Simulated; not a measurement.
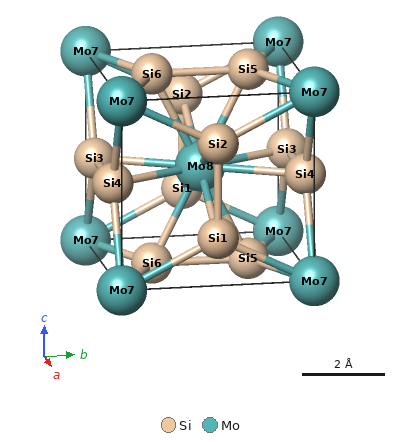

*The structure (ball-and-stick view of the cell of the calculation, seen slightly off an axis; atoms are numbered from 1 in the order of the input).*

Single-point calculation of MoSi₃

- system: MoSi₃ (Pm-3n, 8 atoms in the cell)
- method: DFT, PBE, plane waves, PAW, no spin polarisation

The structure was made by swapping elements on the sites of another compound; it need not be a known phase. Figures and captions count atoms from 1; the log counts them from 0 in places.

## The input
```yaml
crystal:
  lattice:
    - [4.8123780274, 0.0, 0.0]
    - [0.0, 4.8123780274, 0.0]
    - [0.0, 0.0, 4.8123780274]
  atoms:
    - { symbol: Si, position: [0.0, 0.5, 0.25] }
    - { symbol: Si, position: [0.0, 0.5, 0.75] }
    - { symbol: Si, position: [0.25, 0.0, 0.5] }
    - { symbol: Si, position: [0.75, 0.0, 0.5] }
    - { symbol: Si, position: [0.5, 0.75, 0.0] }
    - { symbol: Si, position: [0.5, 0.25, 0.0] }
    - { symbol: Mo, position: [0.0, 0.0, 0.0] }
    - { symbol: Mo, position: [0.5, 0.5, 0.5] }
basis:
  ecutwfc: 420
  xc_grid: 4
kpoints:
  mp_grid: { grid: [8, 8, 8] }
hamiltonian:
  xc: pbe
scf:
  occupations: { method: gaussian, width: 0.1 }
output:
  forces: true
  eigenvalues: true
  stress: true
```

Hardware: 1 thread of Intel Xeon (Granite Rapids), 192 GiB of memory available, shared host.

Launch command:
```bash
dft run input.yaml --threads 1 --pin off --max-ram 2560MiB --backend cpu --events-out ev --progress --plain --runs-dir out
```

## The program's output
```
Engine: dft, x86_64-unknown-linux-gnu
Pseudopotentials: kind: paw
Pseudopotential: Si, paw, valence charge 4, recommended cutoff 420 eV (normal), Si.paw
Pseudopotential: Mo, paw, valence charge 14, recommended cutoff 420 eV (normal), Mo.paw
Functional definition: PBE
  parameter kappa = 0.804
  parameter beta = 0.06672455060314922
  exchange = pbe_x(kappa = kappa, mu = beta*pi^2/3)
  correlation = pbe_c(beta = beta)
Crystal: 8 atoms, lattice volume = 111.450 Å³
Basis set: ecut = 420 eV, 2109 PW (Γ), exchange–correlation on 144×144×144 points (64 copies of the dense FFT grid, shifted against one another)
Bands: 34, of which v1, the nominal top of the filled ones, is band 26 counted from 1 (25 counted from 0)
Symmetry: 48 space group operations
Space group: Pm-3n (ITA 223), of the structure as read, at distance tolerance 4.8e-5 Å
k-points: 35 of 512
Non-local potential: Si, projectors of the file, l = 0: 2, l = 1: 2, l = 2: 2
Non-local potential: Mo, projectors of the file, l = 0: 3, l = 1: 2, l = 2: 2, l = 3: 1
PAW form: soft (Blöchl's): semilocal exchange-correlation on the pseudo side does not see the compensation charge
PAW one-centre angular grid: Si, 110 points (default); XC on 64 Gauss nodes
PAW one-centre angular grid: Mo, 590 points (default); XC on 64 Gauss nodes
Initial density: superposition of atomic densities (neutral atoms: chi_scale 0, normalization atom), corrected by the library's trained network
Initial wavefunctions: pseudopotential atomic-orbital guess
Functional: x = pbe(κ = 0.804, μ = 0.2195149727645171), c = pbe(β = 0.06672455060314922)
SCF iter   1: F=—  HF=-13726.749413 eV  |F-HF|=—  |Δ(HF+E_count)|=         —  Δρ=6.04e-3  dr2=7.00e-2  ethr=1.77e-3  ⟨swp⟩=6.4  Hψ=5344  notcnv=0  defer=1
preconditioner: auto → Kerker (q_TF=auto, 2.403 Å⁻¹)  [metal: Δε(μ)=0.002 eV  Ē_g=7.028 eV  σ=0.100 eV  W_gap=0.01  n_scr=26 (ndim 8)  ℏωp=21.1 eV  f_vac=0.000  D(μ)=4.04/eV (n_scr^D=26)]
SCF iter   2: F=—  HF=-13726.744524 eV  |F-HF|=—  |Δ(HF+E_count)|=   4.89e-3  Δρ=2.38e-3  dr2=7.85e-3  ethr=1.35e-4  ⟨swp⟩=1.1  Hψ=1472  notcnv=0  defer=1
SCF iter   3: F=—  HF=-13726.744508 eV  |F-HF|=—  |Δ(HF+E_count)|=   1.62e-5  Δρ=6.26e-4  dr2=2.82e-4  ethr=1.51e-5  ⟨swp⟩=2.0  Hψ=1358  notcnv=0  defer=1
SCF iter   4: F=—  HF=-13726.744578 eV  |F-HF|=—  |Δ(HF+E_count)|=   7.06e-5  Δρ=7.95e-5  dr2=1.11e-5  ethr=5.42e-7  ⟨swp⟩=2.0  Hψ=1501  notcnv=0  defer=1
SCF iter   5: F=—  HF=-13726.744582 eV  |F-HF|=—  |Δ(HF+E_count)|=   4.06e-6  Δρ=1.18e-5  dr2=1.96e-7  ethr=2.14e-8  ⟨swp⟩=2.2  Hψ=1550  notcnv=0  defer=1
SCF iter   6: F=-13726.744582 eV  HF=-13726.744582 eV  |F-HF|=1.10e-8  |Δ(HF+E_count)|=   7.38e-9  Δρ=2.61e-6  dr2=1.38e-8  ethr=1.92e-10  ⟨swp⟩=9.2  Hψ=4885  notcnv=0
SCF 1 converged in 6 iterations: F = -13726.744582 eV  dr2 = 1.38e-8
  greatest PAW one-centre occupation: 0.998 electrons in one spin orbital (limit 2), on the Mo atom at site 7 (counted from 0), in its partial waves of l = 0
```

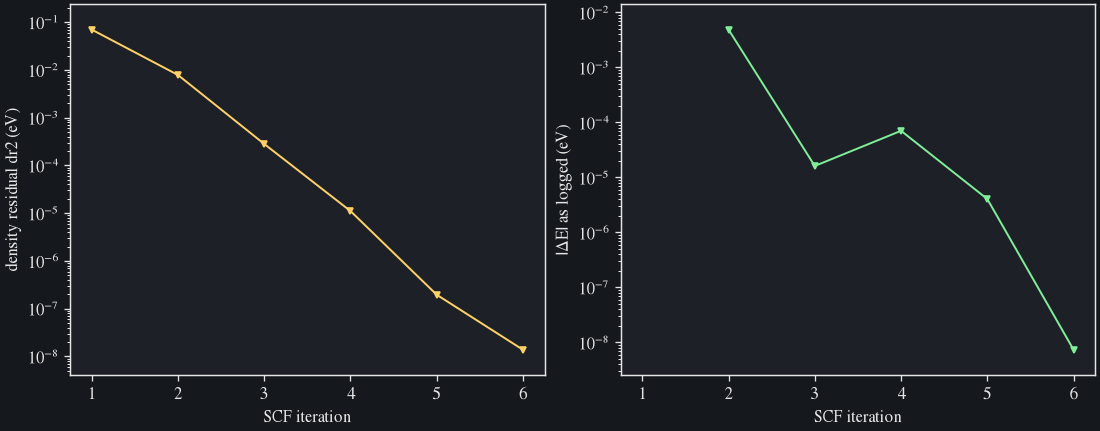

*Convergence of the self-consistent field: density residual dr2 and size of the energy change against the SCF iteration.*

The residual falls at every step.

```
SCF converged after 6 iterations
Free energy (F): -13726.744582 eV
Harris-Foulkes:  -13726.744582 eV  (|F-HF|=1.10e-8)
Internal energy: -13726.723053 eV  (E = F + TS)
E sigma→0 (E₀):  -13726.733818 eV
Entropy (-TS):   -0.021529 eV (-2.691 meV/atom)
Fermi energy:    14.106752 eV
--- Per-component energies (eV) ---
  E_band       = -90.208719
  E_kinetic    = 1142.715295
  E_local      = -2481.144317  (includes V_loc(G=0)·N_el)
  E_nonlocal   = 437.009713
  E_hartree    = 932.228173
  E_xc         = -707.061142
  E_vxc        = -750.834881  (∫ρ·V_xc dr)
  E_paw        = -9478.384712  (= ΣΔE_a)
  E_vpaw       = -302.417211  (= ΣTr[D̂ρ^β])
  E_aug_tail   = 0.000152  (compensation charges beyond the density's cutoff)
  E_ewald      = -3572.086215
  E_smearing   = -0.021529  (= −TS)
  E_closure    = -0.000000  (closes the sum)
  Σ components = -13726.744582   (vs F -13726.744582, Δ=0.00e0)
--- Forces (eV/Å), atoms counted from 1 ---
  atom   1  Si     0.00000000     0.00000000     0.00000000
  atom   2  Si     0.00000000     0.00000000     0.00000000
  atom   3  Si     0.00000000     0.00000000     0.00000000
  atom   4  Si    -0.00000000    -0.00000000     0.00000000
  atom   5  Si    -0.00000000     0.00000000     0.00000000
  atom   6  Si     0.00000000    -0.00000000     0.00000000
  atom   7  Mo     0.00000000     0.00000000    -0.00000000
  atom   8  Mo     0.00000000    -0.00000000    -0.00000000
  max |Σ_I F_I| component: 3.70e-17 eV/Å
--- Stress (GPa, compression-positive) ---
       -0.000468       0.000000       0.000000
       -0.000000      -0.000468       0.000000
        0.000000       0.000000      -0.000468
  P = ⅓ Tr σ = -0.0005 GPa (-0.005 kbar)
--- Band table (eV; the first three rows and the last of 35) ---
  k-point 0: bands = ["-46.1713", "-46.1695", "-20.3568", "-20.3568", "-20.3568", "-20.3373", "-20.3373", "-20.3373", "0.6197", "4.6280", "4.6280", "7.6748", "7.6748", "7.6748", "9.2171", "9.2171", "9.6792", "10.3386", "10.3386", "10.3386", "12.1176", "12.1176", "12.1176", "13.1511", "13.1511", "13.1511", "15.1075", "15.1075", "15.1075", "16.3305", "16.3305", "16.7545", "16.7545", "19.5942"]
  k-point 1: bands = ["-46.1712", "-46.1696", "-20.3568", "-20.3561", "-20.3561", "-20.3387", "-20.3380", "-20.3380", "0.7241", "4.3837", "4.7203", "7.6538", "7.7089", "7.7089", "8.7165", "9.3073", "9.9613", "9.9613", "10.1108", "10.4127", "12.6295", "12.6295", "12.7492", "12.9810", "13.2278", "13.2278", "14.0551", "15.0531", "15.0531", "16.2649", "16.6029", "16.6249", "17.1895", "19.4142"]
  k-point 2: bands = ["-46.1710", "-46.1698", "-20.3562", "-20.3538", "-20.3538", "-20.3424", "-20.3400", "-20.3400", "1.0325", "3.7508", "4.9960", "7.7228", "7.8174", "7.8174", "7.9416", "9.3355", "9.3355", "9.5418", "10.6321", "10.8992", "12.5476", "12.5958", "13.4258", "13.4258", "13.6466", "13.6466", "14.0158", "14.9069", "14.9069", "15.9390", "16.5202", "16.7519", "17.8078", "18.5455"]
  k-point 34: bands = ["-46.1702", "-46.1702", "-20.3508", "-20.3508", "-20.3508", "-20.3508", "-20.3508", "-20.3508", "4.6884", "4.6884", "4.6884", "4.6884", "4.6884", "4.6884", "7.9931", "7.9931", "11.9028", "11.9028", "11.9028", "11.9028", "13.0735", "13.0735", "13.0735", "13.0735", "13.0735", "13.0735", "16.3835", "16.3835", "16.3835", "16.3835", "16.3835", "16.3835", "17.9103", "17.9103"]
```

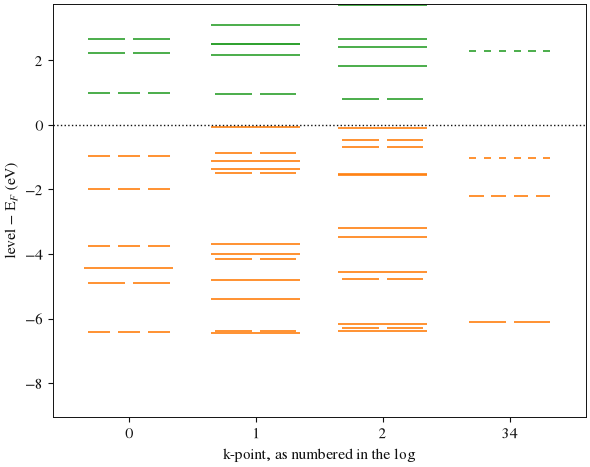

*Kohn–Sham levels near the Fermi level (dotted) at the few k-points that the log prints; levels within 0.02 eV of each other stand side by side.*

The system is metallic on the full mesh.

## Results in brief

```csv
quantity,value
outcome,converged
space group (tolerance 0.01 Å),Pm-3n (223)
electrons treated,52
free energy,−13726.7446 eV
Fermi energy,14.107 eV
gap on the k-point mesh,none (metallic)
pressure,0.00 GPa
largest force (length of the vector),under 0.001 eV/Å
wall time,4.2 s
peak memory,0.56 GiB
```

## Remarks

Settings chosen away from the usual ones: basis.xc_grid set to 4.
